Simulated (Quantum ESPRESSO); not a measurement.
# Band structure of CdI₂

A single layer of CdI₂ with a hexagonal cell, 3.4 Å from its lowest to its highest nuclei, a = 4.335 Å in the plane. The bands below were calculated in Quantum ESPRESSO with the PBE functional (a plane-wave cutoff of 1279 eV). Dots are the computed points. Zero is the top of the valence band.

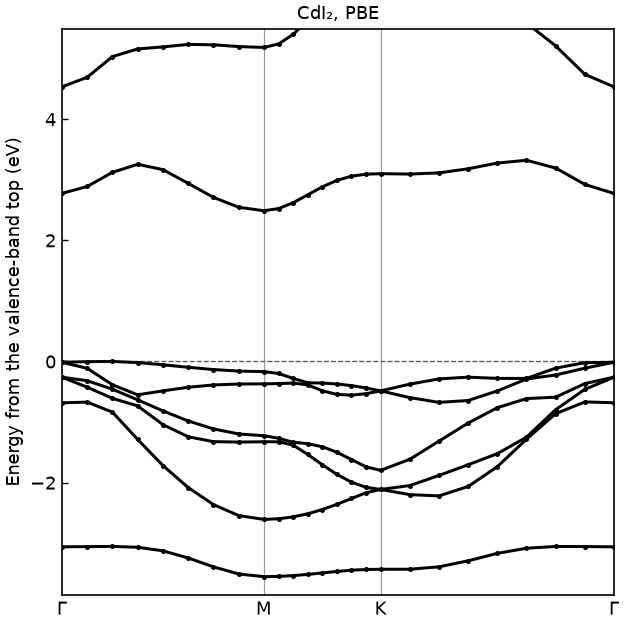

Along this path the valence-band top lies between Γ and M (about 25 % of the way from Γ) and the conduction-band bottom at M. The gap between them is 2.49 eV and indirect; the smallest vertical gap is 2.66 eV, at M. The top valence bands (5 of them) reach down to −2.6 eV. A gap of 0.4 eV parts them from the next set. PBE as a rule gives too small a gap, so the measured one is probably larger. Spin–orbit coupling is left out.

Measured cost of this study's runs, whether or not they are used above (Quantum ESPRESSO's pw.x, PBE, CdI2, 3 atoms, cutoff 94 Ry), all on 4 MPI ranks of Arm Neoverse V1, shared host:

| run | k-mesh | wall time |
| --- | --- | --- |
| SCF | 9×9×1 | 95 s |
| bands at fixed density | – | 46 s |

Each time is that of one step. Some steps read the files of earlier runs, which need not all be listed here.

[This study's Quantum ESPRESSO runs used version 7.5.]
